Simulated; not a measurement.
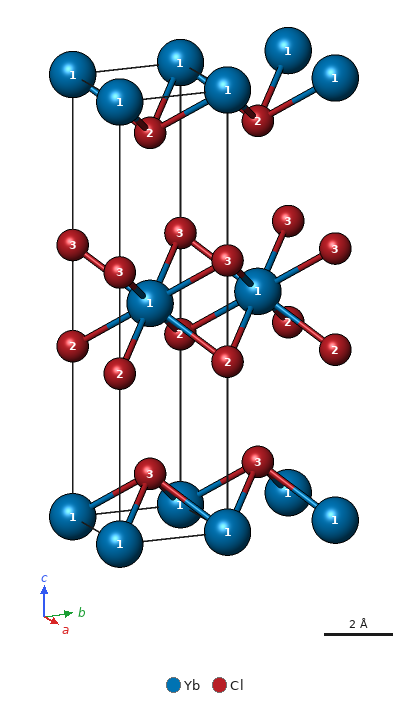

The input geometry (ball-and-stick view of the cell 2 times as large as that of the calculation, set on its symmetry axes, repeated 1 × 2 × 1, seen slightly off an axis; atoms are numbered from 1 in the order of the input). An atom can appear more than once, as a periodic image.

Single-point calculation of YbCl₂

System: YbCl₂ (3 atoms in the cell).
Method: DFT, PBEsol, dispersion d3bj, plane waves, PAW, no spin polarisation.

The structure was built on a prototype by a generator; it need not be a known phase. Figures and captions count atoms from 1; the log counts them from 0 in places.

### The program's output
```
basis.fft_grid_basis auto: the FFT boxes are laid along the combinations [[1, -1, 0], [0, 1, 0], [1, 0, 1]] of the cell's own vectors, 4.958, 7.252 and 3.506 Å long. The dense box has 36×50×24 points. Along the cell's own vectors, as sized, it would have 50×50×50, 2.89 times as many. Of the 16 symmetry operations that the crystal satisfies within crystal.symmetry.tolerance (time reversal apart; of a slab, those that keep its plane) the dense box along the cell's own vectors carries 16, and the one as laid loses 14 of those. basis.fft_grid_basis: typed keeps the cell's own vectors: state it where this run's energies or levels are differenced outside the engine with another run's, or held beside a run that keeps those vectors. Those combinations have planes normal to reciprocal vector 3, as the cell's own vectors have. Each planar average written beside output.write_density, output.write_potential has a row for each plane of the box: 24. The volumetric files lie along those combinations, not along the cell's own vectors: a cube or XSF file states them, and fields.json those of NumPy files.
Engine: dft, aarch64-unknown-linux-gnu
Pseudopotentials: kind: paw
Pseudopotential: Yb, paw, valence charge 24, recommended cutoff 420 eV (normal), Yb.paw
Pseudopotential: Cl, paw, valence charge 7, recommended cutoff 420 eV (normal), Cl.paw
Functional definition: PBEsol
  exchange = pbesol_x
  correlation = pbesol_c
Crystal: 3 atoms, lattice volume = 83.760 Å³
Basis set: ecut = 420 eV, 1631 PW (Γ), FFT grids on a1−a2, a2, a1+a3, exchange–correlation on 72×100×48 points (8 copies of the dense FFT grid, shifted against one another)
Bands: 23, of which v1, the nominal top of the filled ones, is band 19 counted from 1 (18 counted from 0)
Symmetry: 16 space group operations
Space group: I4/mmm (ITA 139), of the structure as read, at distance tolerance 4.4e-5 Å
k-points: 244 of 2744
Non-local potential: Yb, projectors of the file, l = 0: 3, l = 1: 2, l = 2: 2, l = 3: 3
Non-local potential: Cl, projectors of the file, l = 0: 2, l = 1: 2, l = 2: 2
PAW form: soft (Blöchl's): semilocal exchange-correlation on the pseudo side does not see the compensation charge
PAW frozen core: Yb, regenerated for the run's functional, and the local potential with it (the file was generated under x = pbe(κ = 0.804, μ = 0.2195149727645171), c = pbe(β = 0.06672455060314922))
PAW frozen core: Cl, regenerated for the run's functional, and the local potential with it (the file was generated under x = pbe(κ = 0.804, μ = 0.2195149727645171), c = pbe(β = 0.06672455060314922))
PAW one-centre angular grid: Yb, 590 points (default); XC on 64 Gauss nodes
PAW one-centre angular grid: Cl, 110 points (default); XC on 64 Gauss nodes
Initial density: superposition of atomic densities (neutral atoms: chi_scale 0, normalization atom), corrected by the library's trained network
Initial wavefunctions: pseudopotential atomic-orbital guess
Functional: x = pbesol(κ = 0.804, μ = 0.12345679012345678), c = pbesol(β = 0.046)
SCF iter   1: F=—  HF=-15804.913234 eV  |F-HF|=—  |Δ(HF+E_count)|=         —  Δρ=5.74e-3  dr2=3.50e-2  ethr=1.77e-3  ⟨swp⟩=6.4  Hψ=27033  notcnv=0
preconditioner: auto → Resta (q_TF=auto, 2.392 Å⁻¹)  ε∞=6.2  [insulator: Δε(μ)=0.101 eV  Ē_g=10.682 eV  σ=0.050 eV  W_gap=0.71  n_scr=20 (ndim 8)  ℏωp=24.3 eV  f_vac=0.224  D(μ)=0.30/eV (n_scr^D=0)  ε∞_Penn≈6.2]
SCF iter   2: F=—  HF=-15804.907200 eV  |F-HF|=—  |Δ(HF+E_count)|=   6.03e-3  Δρ=6.54e-3  dr2=2.64e-2  ethr=9.20e-5  ⟨swp⟩=3.0  Hψ=13611  notcnv=0
preconditioner: auto → LDOS  [insulator: Δε(μ)=0.100 eV  Ē_g=10.610 eV  σ=0.050 eV  W_gap=0.83  n_scr=20 (ndim 8)  ℏωp=24.3 eV  f_vac=0.223  D(μ)=1.30/eV (n_scr^D=2)  ε∞_Penn≈6.3  β→1.0]
SCF iter   3: F=—  HF=-15804.920062 eV  |F-HF|=—  |Δ(HF+E_count)|=   1.29e-2  Δρ=9.23e-3  dr2=5.34e-2  ethr=6.94e-5  ⟨swp⟩=3.0  Hψ=13061  notcnv=0
SCF iter   4: F=—  HF=-15804.904338 eV  |F-HF|=—  |Δ(HF+E_count)|=   1.57e-2  Δρ=4.97e-3  dr2=1.71e-2  ethr=6.94e-5  ⟨swp⟩=2.0  Hψ=9855  notcnv=0
SCF iter   5: F=—  HF=-15804.898399 eV  |F-HF|=—  |Δ(HF+E_count)|=   5.94e-3  Δρ=5.38e-4  dr2=2.21e-4  ethr=4.50e-5  ⟨swp⟩=2.3  Hψ=9375  notcnv=0
SCF iter   6: F=—  HF=-15804.898522 eV  |F-HF|=—  |Δ(HF+E_count)|=   1.23e-4  Δρ=1.12e-3  dr2=8.22e-4  ethr=5.80e-7  ⟨swp⟩=2.4  Hψ=10473  notcnv=0
SCF iter   7: F=—  HF=-15804.898397 eV  |F-HF|=—  |Δ(HF+E_count)|=   1.25e-4  Δρ=1.06e-4  dr2=1.34e-5  ethr=5.80e-7  ⟨swp⟩=2.0  Hψ=10249  notcnv=0
SCF iter   8: F=—  HF=-15804.898390 eV  |F-HF|=—  |Δ(HF+E_count)|=   6.68e-6  Δρ=9.50e-5  dr2=6.70e-6  ethr=3.53e-8  ⟨swp⟩=2.0  Hψ=9799  notcnv=0
SCF iter   9: F=—  HF=-15804.898388 eV  |F-HF|=—  |Δ(HF+E_count)|=   1.71e-6  Δρ=1.68e-5  dr2=5.45e-7  ethr=1.76e-8  ⟨swp⟩=2.0  Hψ=8758  notcnv=0
SCF iter  10: F=-15804.898388 eV  HF=-15804.898388 eV  |F-HF|=7.81e-8  |Δ(HF+E_count)|=   1.39e-7  Δρ=6.53e-6  dr2=3.04e-8  ethr=2.63e-10  ⟨swp⟩=9.3  Hψ=48187  notcnv=0
SCF 1 converged in 10 iterations: F = -15804.898388 eV  dr2 = 3.04e-8
  greatest PAW one-centre occupation: 0.996 electrons in one spin orbital (limit 2), on the Yb atom at site 0 (counted from 0), in its partial waves of l = 0
```

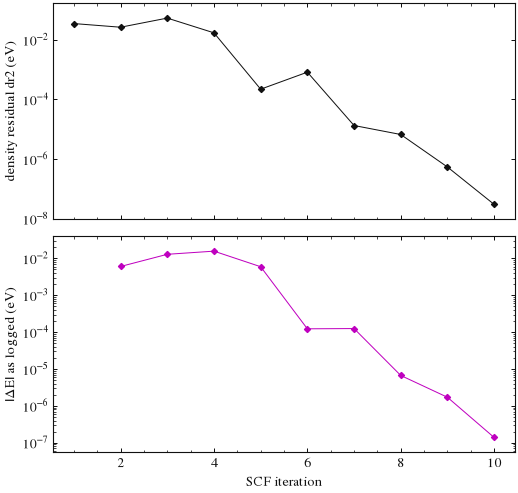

Convergence of the self-consistent field: density residual dr2 and size of the energy change against the SCF iteration. The residual falls unevenly and jumps up by a factor of two or more 2 times on the way down.

```
SCF converged after 10 iterations
Free energy (F): -15804.898388 eV
Harris-Foulkes:  -15804.898388 eV  (|F-HF|=7.81e-8)
Internal energy: -15804.897420 eV  (E = F + TS)
E sigma→0 (E₀):  -15804.897904 eV
Entropy (-TS):   -0.000969 eV (-0.323 meV/atom)
Fermi energy:    7.376219 eV
--- Per-component energies (eV) ---
  E_band       = -98.147360
  E_kinetic    = 673.874045
  E_local      = -8936.348795  (includes V_loc(G=0)·N_el)
  E_nonlocal   = 623.590298
  E_hartree    = 3937.242651
  E_xc         = -373.033311
  E_vxc        = -444.251253  (∫ρ·V_xc dr)
  E_paw        = -8526.465130  (= ΣΔE_a)
  E_vpaw       = 110.486267  (= ΣTr[D̂ρ^β])
  E_aug_tail   = 0.000190  (compensation charges beyond the density's cutoff)
  E_ewald      = -3204.411475
  E_disp       = -0.631952  (pairwise vdW)
  E_core_change = 1.286058  (= ΣΔE_core)
  E_smearing   = -0.000969  (= −TS)
  E_closure    = -0.000000  (closes the sum)
  Σ components = -15804.898388   (vs F -15804.898388, Δ=0.00e0)
--- Forces (eV/Å), atoms counted from 1 ---
  atom   1  Yb    -0.00000000     0.00000000     0.00000000
  atom   2  Cl    -0.00000000     0.00000000     0.25209374
  atom   3  Cl     0.00000000    -0.00000000    -0.25209374
  max |Σ_I F_I| component: 4.34e-18 eV/Å
--- Stress (GPa, compression-positive) ---
       -3.945704      -0.000000       0.000000
       -0.000000      -3.945704      -0.000000
        0.000000      -0.000000      -3.105357
  P = ⅓ Tr σ = -3.6656 GPa (-36.656 kbar)
--- Band table (eV; the first three rows and the last of 244) ---
  k-point 0: bands = ["-44.3707", "-16.8949", "-16.7537", "-16.7537", "-9.7676", "-9.0850", "0.7366", "3.1817", "3.1817", "3.2101", "3.2101", "3.6146", "7.0814", "7.1427", "7.1427", "7.2086", "7.2667", "7.2704", "7.2704", "7.3258", "8.4759", "10.0928", "11.9563"]
  k-point 1: bands = ["-44.3694", "-16.8875", "-16.7763", "-16.7689", "-9.7140", "-9.0767", "0.8178", "2.9461", "3.0641", "3.0805", "3.1391", "3.6189", "7.0932", "7.0980", "7.1411", "7.2151", "7.2297", "7.2549", "7.2634", "7.6844", "8.8394", "10.1399", "11.7310"]
  k-point 2: bands = ["-44.3658", "-16.8675", "-16.8348", "-16.8113", "-9.5759", "-9.0485", "1.0396", "2.3752", "2.7575", "2.7757", "3.0060", "3.6171", "7.0710", "7.1340", "7.1353", "7.2205", "7.2297", "7.2304", "7.2559", "8.4211", "9.6473", "10.1587", "11.4582"]
  k-point 243: bands = ["-44.3707", "-16.8952", "-16.7537", "-16.7537", "-9.7316", "-9.1302", "1.0302", "3.0634", "3.1728", "3.1728", "3.2209", "3.2209", "7.0821", "7.1411", "7.1411", "7.2085", "7.2617", "7.2701", "7.2701", "7.3183", "8.9763", "10.1960", "11.0800"]
```

### File rho_z.tsv
```
# z_ang	rho[e/angstrom^3]
# format = dft-planar-average/11
# lattice	-1.752830948	1.752830948	6.815497847
# lattice	1.752830948	-1.752830948	6.815497847
# lattice	1.752830948	1.752830948	-6.815497847
# sites	3
# site	70	0.000000000	0.000000000	0.000000000
# site	17	0.000000000	0.000000000	5.256224128
# site	17	0.000000000	0.000000000	8.374771566
0.000000	1.065147e0
0.302179	1.025432e0
0.604358	9.168919e-1
0.906537	7.662340e-1
1.208717	6.044609e-1
1.510896	4.560875e-1
1.813075	3.346134e-1
2.115254	2.434922e-1
2.417433	1.794678e-1
2.719612	1.365501e-1
3.021791	1.093247e-1
3.323970	9.426144e-2
3.626150	8.944969e-2
3.928329	9.426144e-2
4.230508	1.093247e-1
4.532687	1.365501e-1
4.834866	1.794678e-1
5.137045	2.434922e-1
5.439224	3.346134e-1
5.741404	4.560875e-1
6.043583	6.044609e-1
6.345762	7.662340e-1
6.647941	9.168919e-1
6.950120	1.025432e0
```

### File v_z.tsv
```
# z_ang	v_es[eV]	v_tot[eV]
# format = dft-planar-average/11
# xc	pbesol
# density_cutoff_ev	1680
# datasets	Yb=:simpson_from_first_knot:soft:shift=-1272958	Cl=:simpson_from_first_knot:soft:shift=-342430
# lattice	-1.752830948	1.752830948	6.815497847
# lattice	1.752830948	-1.752830948	6.815497847
# lattice	1.752830948	1.752830948	-6.815497847
# sites	3
# site	70	0.000000000	0.000000000	0.000000000
# site	17	0.000000000	0.000000000	5.256224128
# site	17	0.000000000	0.000000000	8.374771566
0.000000	-1.556344e0	-1.191702e1
0.302179	-1.354640e0	-1.165168e1
0.604358	-7.649476e-1	-1.087507e1
0.906537	1.707779e-1	-9.644989e0
1.208717	1.390487e0	-8.047914e0
1.510896	2.806939e0	-6.195655e0
1.813075	4.298120e0	-4.236599e0
2.115254	5.708404e0	-2.354265e0
2.417433	6.880263e0	-7.369886e-1
2.719612	7.726502e0	4.916392e-1
3.021791	8.277529e0	1.335797e0
3.323970	8.581450e0	1.830456e0
3.626150	8.673159e0	1.990442e0
3.928329	8.581450e0	1.830456e0
4.230508	8.277529e0	1.335797e0
4.532687	7.726502e0	4.916392e-1
4.834866	6.880263e0	-7.369886e-1
5.137045	5.708404e0	-2.354265e0
5.439224	4.298120e0	-4.236599e0
5.741404	2.806939e0	-6.195655e0
6.043583	1.390487e0	-8.047914e0
6.345762	1.707779e-1	-9.644989e0
6.647941	-7.649476e-1	-1.087507e1
6.950120	-1.354640e0	-1.165168e1
```

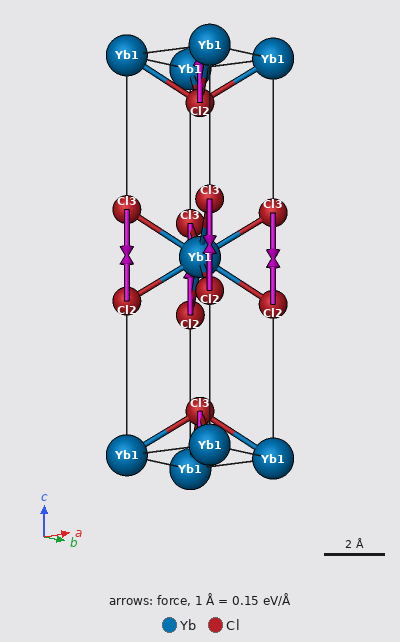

Forces on the atoms as pink arrows (ball-and-stick view of the cell 2 times as large as that of the calculation, set on its symmetry axes, seen at an oblique angle; atoms are numbered from 1 in the order of the input). The largest act on Cl2, Cl3 (0.25 eV/Å). The geometry is not a stationary point of this energy.

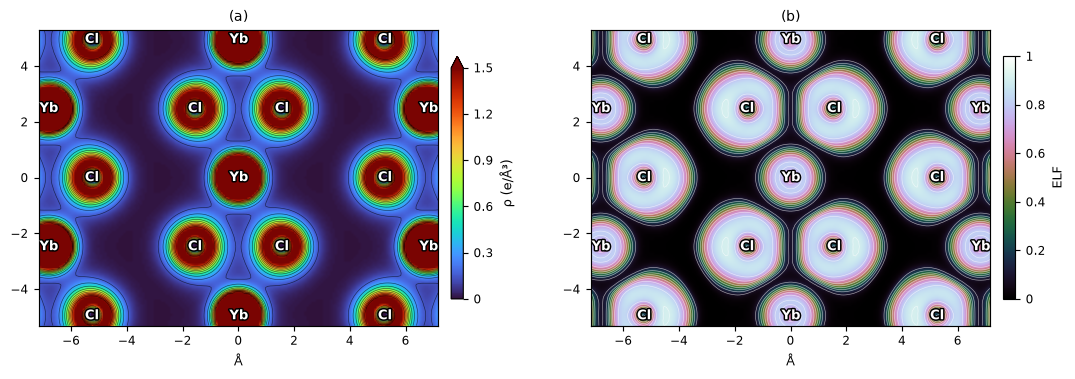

(a) valence charge density (pseudo); (b) ELF on the (11̄0) plane of the conventional cell. Yb–Cl (2.93 Å): ρ at the midpoint is about 0.18 e/Å³; the ELF peaks at about 0.85 in the valence shell of Cl, 0.8 Å from its nucleus, and drops to about 0.05 between the two atoms (a polar contact without a shared pair, in a metal). Away from the nuclei the density in this plane falls to 0.004 e/Å³ at its lowest. The strong features right at Yb lie inside the PAW spheres (semicore, d or f shells) and say nothing about bonding. In a PAW calculation such maps are meaningful between the atoms, not at the nuclei.

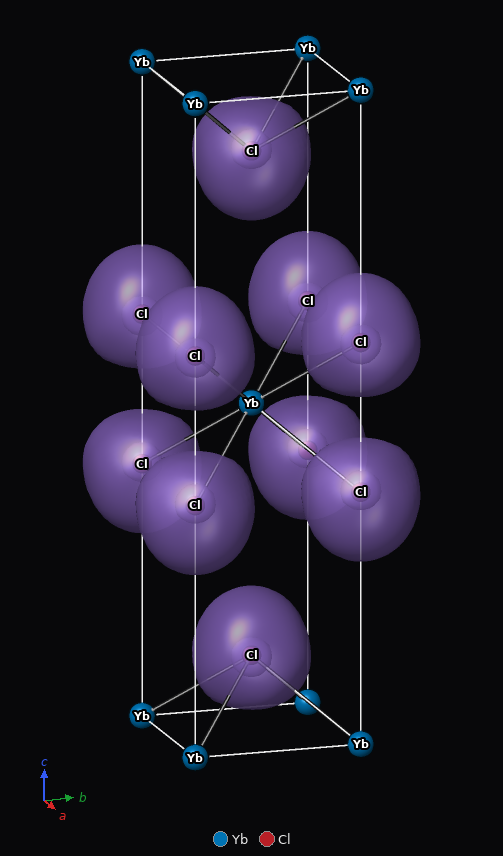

Isosurface of the ELF at 0.7 (purple), seen slightly off an axis. Only the valence region is drawn (cores and ρ < 0.01 e/Å³ removed). Sticks mark near contacts. The outline is the cell set on symmetry axes. Along the contacts the grid gives the following. Yb–Cl (2.93 Å): the ELF peaks at about 0.85 in the valence shell of Cl, 0.8 Å from its nucleus, and drops to about 0.05 between the two atoms (no shared pair; the contact is polar).

This output came from the following input.

### Input
```yaml
crystal:
  lattice:
    - [-1.7528309483, 1.7528309483, 6.815497847]
    - [1.7528309483, -1.7528309483, 6.815497847]
    - [1.7528309483, 1.7528309483, -6.815497847]
  atoms:
    - { symbol: Yb, position: [0.0, 0.0, 0.0] }
    - { symbol: Cl, position: [0.3856082304, 0.3856082304, 0.0] }
    - { symbol: Cl, position: [0.6143917696, 0.6143917696, 0.0] }
basis:
  ecutwfc: 420
  ecutrho_ratio: 4
kpoints:
  mp_grid: { grid: [14, 14, 14] }
hamiltonian:
  xc: pbesol
  dispersion: d3bj
scf:
  occupations: { method: gaussian, width: 0.05 }
output:
  forces: true
  stress: true
  write_density: true
  write_potential: true
  elf: true
  volumetric_format: npy
```

Command:
```bash
dft run input.yaml --threads 2 --pin off --max-ram 2662MiB --backend cpu --events-out ev --progress --plain --runs-dir out
```

### Summary

```csv
quantity,value
outcome,converged
space group (tolerance 0.01 Å),I4/mmm (139)
electrons treated,38
free energy,−15804.8984 eV
Fermi energy,7.376 eV
pressure,−3.67 GPa
largest force (length of the vector),0.252 eV/Å
hardware,"2 threads of Arm Neoverse V2, 24 GiB of memory available, shared host"
wall time,26 s (CPU time 51 s)
peak memory,0.6 GiB
```

### Remarks

Settings chosen away from the usual ones: hamiltonian.xc = "pbesol", hamiltonian.dispersion = "d3bj".
